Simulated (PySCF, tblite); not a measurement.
# fluorochloroethylene (C2H2ClF): isotopologues and vibrational averages

How do isotopes change the rotational constants and shieldings of fluorochloroethylene (C2H2ClF) (`C=C(F)Cl`)?

Computed with tblite 0.8.0 (tight binding) and PySCF 2.14.0 (DFT, with response routines of our own); each step states its level. Atoms count from 0 throughout.

### Step 1. The starting structure

6 atoms, charge 0, multiplicity 1; geometry from: force field or distance geometry start.

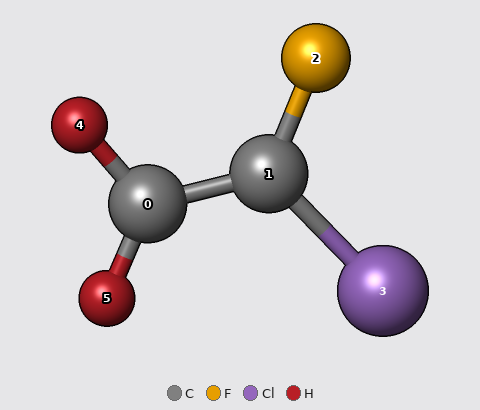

The starting geometry (carbon grey, fluorine amber, chlorine purple, hydrogen red), atoms numbered.

### Step 2. GFN2-xTB relaxation, lowest of a short conformer search

The job: settings as JSON, then the geometry in Å.

```
{"job": {"xc": "GFN2-xTB", "basis": "xTB", "kind": "relax"}, "charge": 0, "multiplicity": 1}
C     -0.699500    -0.232000     0.040700
C      0.514700     0.252000    -0.108700
F      0.794500     1.501000    -0.486700
Cl     1.915900    -0.730200     0.280700
H     -1.557800     0.460000    -0.187500
H     -0.955300    -1.242800     0.375300
```

Started as:

```sh
$ OMP_NUM_THREADS=1 python ens_run.py task.json out
```

The driver reads the study from task.json and runs its stages one after another.

The log of the run:

```text
step      E/eV     max force
  0    -395.78047    1.741
  1    -395.84379    0.981
  2    -395.86780    0.539
  3    -395.87662    0.286
  4    -395.87933    0.150
  5    -395.88087    0.127
  6    -395.88197    0.072
  7    -395.88220    0.037
  8    -395.88228    0.034
  9    -395.88235    0.030
 10    -395.88243    0.026
 11    -395.88246    0.018
 12    -395.88248    0.014
 13    -395.88249    0.014
 14    -395.88251    0.013
 15    -395.88252    0.012
 16    -395.88253    0.009
 17    -395.88253    0.006
 18    -395.88254    0.006
 19    -395.88254    0.004
```

Gain 0.102 eV; displacement 0.04 Å root mean square.

### Step 3. Tight optimisation and Hessian

The job: settings as JSON, then the geometry in Å.

```
{"job": {"xc": "B3LYP", "basis": "pcSseg-1", "grid": 2, "temperatures": [298.15, 350], "kind": "geom"}, "charge": 0, "multiplicity": 1}
C     -0.729593    -0.209976     0.039089
C      0.510670     0.218177    -0.074715
F      0.799024     1.460138    -0.477657
Cl     1.925145    -0.695182     0.257400
H     -1.549959     0.443642    -0.194425
H     -0.942797    -1.208836     0.364010
```

The log of the run:

```text
step   0  E = -17344.7345391 eV  max force = 0.42893
step   1  E = -17344.7457990 eV  max force = 0.14832
step   2  E = -17344.7461186 eV  max force = 0.00515
step   3  E = -17344.7461225 eV  max force = 0.00137
step   4  E = -17344.7461225 eV  max force = 0.00137
step   5  E = -17344.7461227 eV  max force = 0.00032
harmonic wavenumbers (cm-1): 374.7 431.9 531.5 687.8 720.7 859.6 955.2 1192.0 1394.7 1712.8 3170.5 3272.0
```

Wall time 1.8 min (1 thread of Arm Neoverse V1, shared host); peak memory 0.46 GiB.

### Step 4. Displacements along the modes, parent

The job: settings as JSON, then the geometry in Å.

```
{"job": {"xc": "B3LYP", "basis": "pcSseg-1", "grid": 2, "temperatures": [298.15, 350], "kind": "vib", "mass_numbers": [12, 12, 19, 35, 1, 1]}, "charge": 0, "multiplicity": 1}
C     -0.735972    -0.211787     0.039686
C      0.504931     0.224985    -0.077055
F      0.803737     1.462756    -0.478576
Cl     1.937876    -0.700579     0.259555
H     -1.557916     0.455435    -0.198373
H     -0.940165    -1.222848     0.368465
```

The log of the run:

```text
mode    cm-1    km/mol   phi_rrr   E(+)/cm-1  E(-)/cm-1
  1    374.68     0.17     -11.2      67.01      68.35
  2    431.91     0.83      12.7      78.46      77.21
  3    531.52     0.85      -0.0      95.89      95.88
  4    687.76    51.66     131.0     128.62     119.46
  5    720.68     0.24      -1.6     132.82     132.82
  6    859.62    71.74       1.4     157.77     157.75
  7    955.24    44.11    -117.7     168.08     176.88
  8   1192.04   208.88     115.5     218.78     210.66
  9   1394.68     3.23      75.3     254.07     248.64
 10   1712.83   167.98    -407.6     294.21     323.52
 11   3170.51     6.94    1345.7     621.62     524.88
 12   3272.00     1.18     563.6     612.16     571.84
```

Run time: 94 s. Hardware: 1 thread of Arm Neoverse V1, shared host; peak memory 0.46 GiB.

### Step 5. Displacements along the modes, 2H at atom 5

The job: settings as JSON, then the geometry in Å.

```
{"job": {"xc": "B3LYP", "basis": "pcSseg-1", "grid": 2, "temperatures": [298.15, 350], "kind": "vib", "mass_numbers": [12, 12, 19, 35, 1, 2]}, "charge": 0, "multiplicity": 1}
C     -0.735972    -0.211787     0.039686
C      0.504931     0.224985    -0.077055
F      0.803737     1.462756    -0.478576
Cl     1.937876    -0.700579     0.259555
H     -1.557916     0.455435    -0.198373
H     -0.940165    -1.222848     0.368465
```

The log of the run:

```text
mode    cm-1    km/mol   phi_rrr   E(+)/cm-1  E(-)/cm-1
  1    349.70     0.15     -20.3      62.30      64.32
  2    424.60     0.98     -25.4      75.46      77.49
  3    531.52     0.84       0.0      95.88      95.89
  4    566.59     3.05      -1.9     104.55     104.59
  5    682.46    47.82     132.5     127.73     118.44
  6    818.88    56.14      -0.4     151.59     151.61
  7    832.33    23.46      69.1     152.63     147.49
  8   1171.50   222.44     220.0     219.08     203.30
  9   1265.00    10.64      14.0     229.16     227.95
 10   1690.04   161.98     392.4     318.84     290.61
 11   2387.66     8.86   -1171.8     390.46     474.56
 12   3211.27     3.29   -1942.8     513.66     653.17
```

It took 94 s on 1 thread of Arm Neoverse V1, shared host; peak memory 0.46 GiB.

### Step 6. Displacements along the modes, 13C at atom 1

The job: settings as JSON, then the geometry in Å.

```
{"job": {"xc": "B3LYP", "basis": "pcSseg-1", "grid": 2, "temperatures": [298.15, 350], "kind": "vib", "mass_numbers": [12, 13, 19, 35, 1, 1]}, "charge": 0, "multiplicity": 1}
C     -0.735972    -0.211787     0.039686
C      0.504931     0.224985    -0.077055
F      0.803737     1.462756    -0.478576
Cl     1.937876    -0.700579     0.259555
H     -1.557916     0.455435    -0.198373
H     -0.940165    -1.222848     0.368465
```

The log of the run:

```text
mode    cm-1    km/mol   phi_rrr   E(+)/cm-1  E(-)/cm-1
  1    372.76     0.18     -10.9      66.66      68.00
  2    431.68     0.88      12.0      78.40      77.19
  3    515.88     0.71      -0.0      93.04      93.03
  4    680.18    52.57     133.6     127.35     117.99
  5    719.34     0.32      -1.5     132.65     132.65
  6    858.92    71.75       1.4     157.68     157.66
  7    953.28    47.49     126.1     176.81     167.40
  8   1165.54   190.28    -110.8     206.07     213.84
  9   1387.33     3.70      69.0     252.49     247.52
 10   1678.32   155.13    -388.7     288.63     316.59
 11   3170.41     6.76    1346.0     621.61     524.86
 12   3271.99     1.20     563.0     612.14     571.86
```

Wall time 95 s (1 thread of Arm Neoverse V1, shared host); peak memory 0.46 GiB.

### Step 7. Displacements along the modes, 13C at atom 0, 2H at atom 5

The job: settings as JSON, then the geometry in Å.

```
{"job": {"xc": "B3LYP", "basis": "pcSseg-1", "grid": 2, "temperatures": [298.15, 350], "kind": "vib", "mass_numbers": [13, 12, 19, 35, 1, 2]}, "charge": 0, "multiplicity": 1}
C     -0.735972    -0.211787     0.039686
C      0.504931     0.224985    -0.077055
F      0.803737     1.462756    -0.478576
Cl     1.937876    -0.700579     0.259555
H     -1.557916     0.455435    -0.198373
H     -0.940165    -1.222848     0.368465
```

The log of the run:

```text
mode    cm-1    km/mol   phi_rrr   E(+)/cm-1  E(-)/cm-1
  1    347.26     0.15     -20.1      61.86      63.85
  2    423.36     1.03      25.3      77.26      75.24
  3    530.57     0.63       0.0      95.71      95.71
  4    564.82     3.48      -1.9     104.21     104.25
  5    675.61    45.50     128.7     126.36     117.35
  6    811.53    55.21      -0.4     150.38     150.40
  7    823.91    22.42      68.3     151.10     146.00
  8   1167.19   222.69     212.8     218.03     202.77
  9   1262.91    10.65      14.0     228.80     227.58
 10   1667.90   164.50     379.4     314.38     287.08
 11   2371.47     7.71    1172.6     471.67     387.51
 12   3200.80     2.91   -1935.5     512.01     651.00
```

Wall time 95 s (1 thread of Arm Neoverse V1, shared host); peak memory 0.46 GiB.

### Step 8. Displacements along the modes, 2H at atom 4

The job: settings as JSON, then the geometry in Å.

```
{"job": {"xc": "B3LYP", "basis": "pcSseg-1", "grid": 2, "temperatures": [298.15, 350], "kind": "vib", "mass_numbers": [12, 12, 19, 35, 2, 1]}, "charge": 0, "multiplicity": 1}
C     -0.735972    -0.211787     0.039686
C      0.504931     0.224985    -0.077055
F      0.803737     1.462756    -0.478576
Cl     1.937876    -0.700579     0.259555
H     -1.557916     0.455435    -0.198373
H     -0.940165    -1.222848     0.368465
```

The log of the run:

```text
mode    cm-1    km/mol   phi_rrr   E(+)/cm-1  E(-)/cm-1
  1    360.42     0.07      16.3      66.14      64.39
  2    418.71     1.49     -22.3      74.52      76.32
  3    479.36     3.52      -0.2      87.28      87.33
  4    625.86     3.97       0.1     113.16     113.23
  5    636.09    33.68    -111.8     110.77     118.62
  6    812.18    46.48       2.6     151.17     151.09
  7    902.97    30.94     -64.1     160.34     165.16
  8   1118.47   191.32     -73.2     198.76     204.08
  9   1295.76    48.68     -30.2     232.93     234.89
 10   1690.27   160.75    -395.8     290.54     318.99
 11   2364.99    11.32    1176.7     470.73     386.16
 12   3238.39     3.96    1944.1     657.99     518.60
```

Run time: 94 s. Hardware: 1 thread of Arm Neoverse V1, shared host; peak memory 0.46 GiB.

### Step 9. Displacements along the modes, 13C at atom 0

The job: settings as JSON, then the geometry in Å.

```
{"job": {"xc": "B3LYP", "basis": "pcSseg-1", "grid": 2, "temperatures": [298.15, 350], "kind": "vib", "mass_numbers": [13, 12, 19, 35, 1, 1]}, "charge": 0, "multiplicity": 1}
C     -0.735972    -0.211787     0.039686
C      0.504931     0.224985    -0.077055
F      0.803737     1.462756    -0.478576
Cl     1.937876    -0.700579     0.259555
H     -1.557916     0.455435    -0.198373
H     -0.940165    -1.222848     0.368465
```

The log of the run:

```text
mode    cm-1    km/mol   phi_rrr   E(+)/cm-1  E(-)/cm-1
  1    371.22     0.16      12.3      67.77      66.34
  2    429.90     0.88      14.0      78.12      76.80
  3    530.62     0.74      -0.0      95.71      95.71
  4    681.46    49.55     127.8     127.36     118.44
  5    720.65     0.27      -1.6     132.81     132.81
  6    851.44    71.11       1.4     156.31     156.30
  7    946.44    40.89     109.9     175.06     166.80
  8   1187.59   211.35     115.5     217.98     209.85
  9   1393.96     2.65      76.1     253.97     248.49
 10   1687.19   170.06    -391.3     290.15     318.29
 11   3164.05     6.24    1350.3     620.64     523.58
 12   3258.30     1.12     596.3     610.87     568.20
```

Wall time 93 s (1 thread of Arm Neoverse V1, shared host); peak memory 0.46 GiB.

### Step 10. Displacements along the modes, 37Cl at atom 3, 2H at atom 5

The job: settings as JSON, then the geometry in Å.

```
{"job": {"xc": "B3LYP", "basis": "pcSseg-1", "grid": 2, "temperatures": [298.15, 350], "kind": "vib", "mass_numbers": [12, 12, 19, 37, 1, 2]}, "charge": 0, "multiplicity": 1}
C     -0.735972    -0.211787     0.039686
C      0.504931     0.224985    -0.077055
F      0.803737     1.462756    -0.478576
Cl     1.937876    -0.700579     0.259555
H     -1.557916     0.455435    -0.198373
H     -0.940165    -1.222848     0.368465
```

The log of the run:

```text
mode    cm-1    km/mol   phi_rrr   E(+)/cm-1  E(-)/cm-1
  1    347.87     0.14     -20.2      61.97      63.99
  2    420.75     0.85     -25.9      74.75      76.81
  3    531.13     0.84       0.0      95.81      95.82
  4    566.55     3.05      -1.9     104.54     104.58
  5    677.82    47.66     129.0     126.77     117.74
  6    818.88    56.14      -0.4     151.59     151.61
  7    832.30    23.43      69.1     152.63     147.48
  8   1171.37   222.16     220.3     219.07     203.26
  9   1264.95    10.52      14.0     229.16     227.94
 10   1689.98   161.85     392.5     318.84     290.60
 11   2387.66     8.85   -1171.8     390.46     474.56
 12   3211.27     3.29   -1942.8     513.66     653.17
```

Run time: 93 s. Hardware: 1 thread of Arm Neoverse V1, shared host; peak memory 0.46 GiB.

### Step 11. Vibrational averages by isotopologue

The job: settings as JSON, then the geometry in Å.

```
{"job": {"xc": "B3LYP", "basis": "pcSseg-1", "grid": 2, "temperatures": [298.15, 350], "kind": "iso"}, "charge": 0, "multiplicity": 1}
C     -0.735972    -0.211787     0.039686
C      0.504931     0.224985    -0.077055
F      0.803737     1.462756    -0.478576
Cl     1.937876    -0.700579     0.259555
H     -1.557916     0.455435    -0.198373
H     -0.940165    -1.222848     0.368465
```

The log of the run:

```text
parent
  Be/MHz 10643.405 5003.976 3403.723
  B0/MHz 10591.69 4983.466 3384.476
  ZPE/cm-1 7651.7
  <sigma>(0 K)/ppm 81.067 6.684 213.866 619.965 26.115 26.427
2H at atom 5
  Be/MHz 9668.521 4976.772 3285.562
  B0/MHz 9622.696 4956.418 3267.141
  ZPE/cm-1 6965.8
  <sigma>(0 K)/ppm 81.353 6.723 214.446 620.625 26.126 26.513
13C at atom 1
  Be/MHz 10640.014 4991.978 3397.821
  B0/MHz 10589.24 4971.989 3378.932
  ZPE/cm-1 7602.8
  <sigma>(0 K)/ppm 81.104 6.723 214.011 620.227 26.117 26.429
13C at atom 0, 2H at atom 5
  Be/MHz 9429.305 4902.472 3225.483
  B0/MHz 9385.628 4882.148 3207.425
  ZPE/cm-1 6923.7
  <sigma>(0 K)/ppm 81.379 6.754 214.508 620.729 26.128 26.515
2H at atom 4
  Be/MHz 10366.988 4754.057 3259.381
  B0/MHz 10321.751 4733.78 3241.279
  ZPE/cm-1 6971.7
  <sigma>(0 K)/ppm 81.299 6.683 214.263 620.817 26.203 26.437
13C at atom 0
  Be/MHz 10320.868 4932.268 3337.365
  B0/MHz 10272.03 4911.72 3318.495
  ZPE/cm-1 7611.4
  <sigma>(0 K)/ppm 81.093 6.715 213.925 620.067 26.117 26.430
37Cl at atom 3, 2H at atom 5
  Be/MHz 9668.043 4832.002 3221.783
  B0/MHz 9622.161 4812.366 3203.839
  ZPE/cm-1 6960.3
  <sigma>(0 K)/ppm 81.353 6.729 214.457 620.713 26.126 26.513
```

Hardware: 1 thread of Arm Neoverse V1, shared host; peak memory 0.46 GiB.

Rotational constants (MHz) at equilibrium and in the ground state:

```
                isotopologue                       Be                       B0  zero-point change (cm⁻¹)
                      parent  10643.4, 5004.0, 3403.7  10591.7, 4983.5, 3384.5                       0.0
                2H at atom 5   9668.5, 4976.8, 3285.6   9622.7, 4956.4, 3267.1                    -686.0
               13C at atom 1  10640.0, 4992.0, 3397.8  10589.2, 4972.0, 3378.9                     -48.9
 13C at atom 0, 2H at atom 5   9429.3, 4902.5, 3225.5   9385.6, 4882.1, 3207.4                    -728.1
                2H at atom 4  10367.0, 4754.1, 3259.4  10321.8, 4733.8, 3241.3                    -680.0
               13C at atom 0  10320.9, 4932.3, 3337.4  10272.0, 4911.7, 3318.5                     -40.3
37Cl at atom 3, 2H at atom 5   9668.0, 4832.0, 3221.8   9622.2, 4812.4, 3203.8                    -691.5
```

Shieldings of the first species (ppm): at equilibrium, the vibrational parts at 0 K, and the averages:

```
atom  equilibrium  anharmonic  harmonic     0 K  298.15 K   350 K
  C0        84.73       -0.79     -2.87   81.07     80.84   80.74
  C1         9.25       -1.40     -1.17    6.68      6.42    6.31
  F2       224.92       -2.88     -8.18  213.87    213.13  212.74
 Cl3       639.00       -6.46    -12.57  619.96    617.27  616.11
  H4        26.58       -0.06     -0.41   26.12     26.10   26.10
  H5        26.88       -0.06     -0.39   26.43     26.42   26.41
```

Isotope effects on the shieldings at 0 K (ppb; positive means more shielded):

| atom | 2H at atom 5 | 13C at atom 1 | 13C at atom 0, 2H at atom 5 | 2H at atom 4 | 13C at atom 0 | 37Cl at atom 3, 2H at atom 5 |
| --- | --- | --- | --- | --- | --- | --- |
| C0 | 286 | 37 | 312 | 232 | 26 | 286 |
| C1 | 39 | 39 | 70 | -1 | 31 | 44 |
| F2 | 580 | 144 | 642 | 397 | 59 | 591 |
| Cl3 | 660 | 262 | 764 | 852 | 102 | 748 |
| H4 | 11 | 2 | 13 | 87 | 2 | 11 |
| H5 | 85 | 2 | 88 | 9 | 2 | 85 |

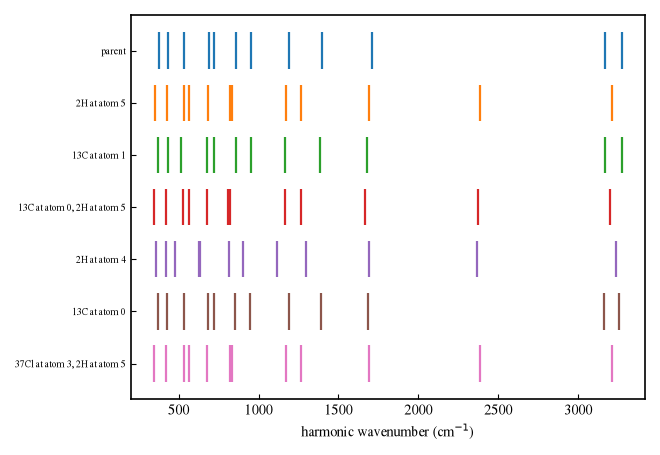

Harmonic wavenumbers of each isotopologue.

### Step 12. Outcome

| quantity | value |
| --- | --- |
| point group | Cs |
| B0 of the first species | 10591.7, 4983.5, 3384.5 MHz |
| zero-point energy | 7652 cm⁻¹ |
| zero-point change of σ(Cl3) | -19.04 ppm |

What this shows: Zero-point motion changes the shielding of Cl3 most, by -19.04 ppm. The largest secondary isotope effect is 852 ppb on Cl3, 3 bonds from the change (2H at atom 4).
